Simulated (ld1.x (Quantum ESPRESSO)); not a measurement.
# Run report: Es, pseudopotential generation

- system: einsteinium (Es, Z = 99), core [Xe] 4f14 5d10, reference valence 5f10 6s2 6p6 6d1 7s2 7p0, valence charge 21.
- method: PAW potential, LDA (PZ), scalar-relativistic, made with ld1.x (Quantum ESPRESSO) 7.5

### The input
```
 &input
   title='Es', zed=99., rel=1, dft='PZ', iswitch=3,
   config='[Rn] 5f10 6d1 7s2 7p0',
   nld=4, rlderiv=4.25, eminld=-7.0, emaxld=5.0, deld=0.02
 /
 &inputp
   pseudotype=3, lpaw=.true., tm=.true., lloc=-2, rcloc=1.30,
   nlcc=.true., new_core_ps=.true.,
   which_augfun='PSQ', rmatch_augfun_nc=.true.,
   file_pseudopw='Es.UPF', file_wfcaegen='ae.wfc', file_wfcncgen='nc.wfc', file_beta='beta', file_chi='chi', file_wfcusgen='us.wfc'
 /
8
6S  1  0   2.00   0.00  1.80  2.05  0.0
7S  2  0   2.00   0.00  1.80  2.05  0.0
6P  2  1   6.00   0.00  0.55  0.65  0.0
7P  3  1   0.00   0.00  0.55  0.65  0.0
6D  3  2   1.00   0.00  3.05  3.90  0.0
6D  3  2   0.00   1.65  3.05  3.90  0.0
5F  4  3  10.00   0.00  0.85  1.15  0.0
5F  4  3   0.00   0.45  0.85  1.15  0.0
 &test
   configts(1)='5f10 6s2 6p6 6d1 7s2 7p0'
 /
```

Launched with:
```bash
ld1.x < Es.in > Es.out
```

### Log
```
     Program LD1 v.7.5
     --------------------------- All-electron run ----------------------------

     Es
     scalar relativistic calculation

     atomic number is 99.00
     dft =PZ   lsd =0 sic =0 latt =0  beta=0.20 tr2=1.0E-14
     Exchange-correlation= PZ
                           (   1   1   0   0   0   0   0)
     mesh =1297 r(mesh) =  99.97100 a.u. xmin = -7.00 dx = 0.01250
     1 Ry =  13.60569312 eV, c = 137.03599908

     n l     nl                  e(Ry)          e(Ha)          e(eV)
     1 0     1S 1( 2.00)    -10236.8610     -5118.4305   -139279.5899
     2 0     2S 1( 2.00)     -1970.2434      -985.1217    -26806.5276
     2 1     2P 1( 6.00)     -1587.7124      -793.8562    -21601.9278
     3 0     3S 1( 2.00)      -509.0717      -254.5359     -6926.2739
     3 1     3P 1( 6.00)      -404.8200      -202.4100     -5507.8564
     4 0     4S 1( 2.00)      -135.2760       -67.6380     -1840.5239
     4 1     4P 1( 6.00)      -101.3727       -50.6863     -1379.2454
     3 2     3D 1(10.00)      -325.1702      -162.5851     -4424.1662
     5 0     5S 1( 2.00)       -31.2821       -15.6411      -425.6148
     5 1     5P 1( 6.00)       -20.4108       -10.2054      -277.7035
     4 2     4D 1(10.00)       -71.0623       -35.5311      -966.8516
     6 0     6S 1( 2.00)        -4.5889        -2.2945       -62.4357
     5 2     5D 1(10.00)       -10.0622        -5.0311      -136.9033
     4 3     4F 1(14.00)       -40.1900       -20.0950      -546.8133
     6 1     6P 1( 6.00)        -2.0451        -1.0225       -27.8248
     5 3     5F 1(10.00)        -0.6715        -0.3358        -9.1364
     6 2     6D 1( 1.00)        -0.1387        -0.0693        -1.8868
     7 0     7S 1( 2.00)        -0.3652        -0.1826        -4.9683
     7 1     7P 1( 0.00)        -0.0858        -0.0429        -1.1672

     final scf error:  6.3E-15 reached in  33 iterations

     Etot =  -67628.867261 Ry,  -33814.433630 Ha, -920137.614205 eV

     Ekin =   82593.669770 Ry,   41296.834885 Ha, 1123744.124796 eV
     Encl = -174041.398457 Ry,  -87020.699228 Ha,-2367953.858098 eV
     Eh   =   24866.946724 Ry,   12433.473362 Ha,  338332.046029 eV
     Exc  =   -1048.085298 Ry,    -524.042649 Ha,  -14259.926932 eV

     normalization and overlap integrals

     s(1S/1S) =  1.000000  <r> =   0.0122  <r2> =    0.0002  r(max) =   0.0070
     s(2S/2S) =  1.000000  <r> =   0.0511  <r2> =    0.0031  r(max) =   0.0431
     s(2P/2P) =  1.000000  <r> =   0.0487  <r2> =    0.0029  r(max) =   0.0375
     s(3S/3S) =  1.000000  <r> =   0.1321  <r2> =    0.0200  r(max) =   0.1215
     s(3P/3P) =  1.000000  <r> =   0.1382  <r2> =    0.0222  r(max) =   0.1278
     s(4S/4S) =  1.000000  <r> =   0.2839  <r2> =    0.0910  r(max) =   0.2705
     s(4P/4P) =  1.000000  <r> =   0.3095  <r2> =    0.1087  r(max) =   0.2952
     s(3D/3D) =  1.000000  <r> =   0.1262  <r2> =    0.0186  r(max) =   0.1046
     s(5S/5S) =  1.000000  <r> =   0.5766  <r2> =    0.3717  r(max) =   0.5515
     s(5P/5P) =  1.000000  <r> =   0.6542  <r2> =    0.4804  r(max) =   0.6172
     s(4D/4D) =  1.000000  <r> =   0.3199  <r2> =    0.1176  r(max) =   0.2952
     s(6S/6S) =  1.000000  <r> =   1.2629  <r2> =    1.7829  r(max) =   1.1530
     s(5D/5D) =  1.000000  <r> =   0.7562  <r2> =    0.6493  r(max) =   0.6907
     s(4F/4F) =  1.000000  <r> =   0.3101  <r2> =    0.1117  r(max) =   0.2541
     s(6P/6P) =  1.000000  <r> =   1.6020  <r2> =    2.8982  r(max) =   1.4083
     s(5F/5F) =  1.000000  <r> =   1.1110  <r2> =    1.5190  r(max) =   0.8436
     s(6D/6D) =  1.000000  <r> =   3.1716  <r2> =   12.4449  r(max) =   2.1812
     s(7S/7S) =  1.000000  <r> =   3.6354  <r2> =   15.0104  r(max) =   3.0568
     s(7P/7P) =  1.000000  <r> =   5.7499  <r2> =   38.2458  r(max) =   4.6757

     ------------------------ End of All-electron run ------------------------

     --------------------- Generating PAW atomic setup --------------------

      Generating local potential from pseudized AE potential:
      Matching radius rcloc =   1.3000
      Enforcing V''(0)=0 (lloc=-2)

      Local pseudo, rcloc= 1.290 Estimated cut-off energy=    19.29 Ry

      Computing core charge for nlcc:

       r > 0.84 : true rho core
      Core charge pseudized with two Bessel functions
      Integrated core pseudo-charge :  31.24
      Wfc-us  6S rcutus= 2.075  Estimated cut-off energy=    13.05 Ry
      Wfc-us  7S rcutus= 2.075  Estimated cut-off energy=    26.20 Ry
      Wfc-us  6P rcutus= 0.657  Estimated cut-off energy=   212.45 Ry
      Wfc-us  7P rcutus= 0.657  Estimated cut-off energy=   217.04 Ry
      Wfc-us  6D rcutus= 3.876  Estimated cut-off energy=     7.71 Ry
      Wfc-us  6D rcutus= 3.876  Estimated cut-off energy=     7.83 Ry
      Wfc-us  5F rcutus= 1.139  Estimated cut-off energy=   120.68 Ry
      Wfc-us  5F rcutus= 1.139  Estimated cut-off energy=   124.74 Ry

     Required augmentation: PSQ   radius:    3.900000

     Q pseudized with Bessel functions
     Expected ecutrho=    1147.0020 due to l1=  1   l2=  3

 %%%%%%%%%%%%%%%%%%%%%%%%%%%%%%%%%%%%%%%%%%%%%%%%%%%%%%%%%%%%%%%%%%%%%%%%%%%%%%
     Error in routine new_paw_hamiltonian (1):
     negative rho
 %%%%%%%%%%%%%%%%%%%%%%%%%%%%%%%%%%%%%%%%%%%%%%%%%%%%%%%%%%%%%%%%%%%%%%%%%%%%%%

     stopping ...
```

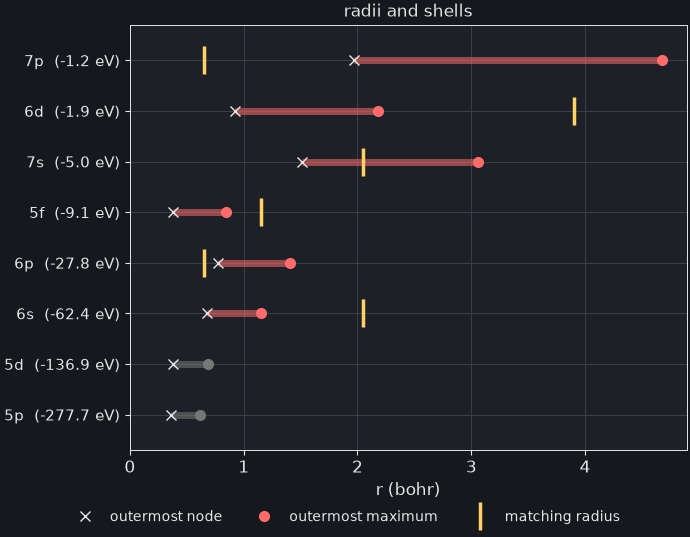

Figure 1. Outer shells of the all-electron reference atom: each bar runs from the outermost node (or the nucleus) to the outermost maximum of u(r); the tick is the radius chosen for the pseudo-wave. Shells without a tick have no pseudo-wave of their own. Levels, nodes and maxima are from ld1.x, scalar-relativistic.

- Radii against the shells: 6s: 2.05 bohr, outside the maximum; 6p: 0.65 bohr, inside the outermost node; 5f: 1.15 bohr, outside the maximum; 7s: 2.05 bohr, between node and maximum; 6d: 3.90 bohr, outside the maximum; 7p: 0.65 bohr, inside the outermost node.

### What the run reported

- outcome: ended with an error
- hardware: 1 CPU thread, shared host

### Diagnosis

The generator stopped with the message “new_paw_hamiltonian: negative rho”. In words: the spherical valence density built from the smooth waves and the augmentation charge turned negative at some radius. The 6p radius (0.650 bohr) lies inside the outermost all-electron node (0.772 bohr).

The calculation behind this lasted 0.25 s of wall time on one thread (processor not recorded).
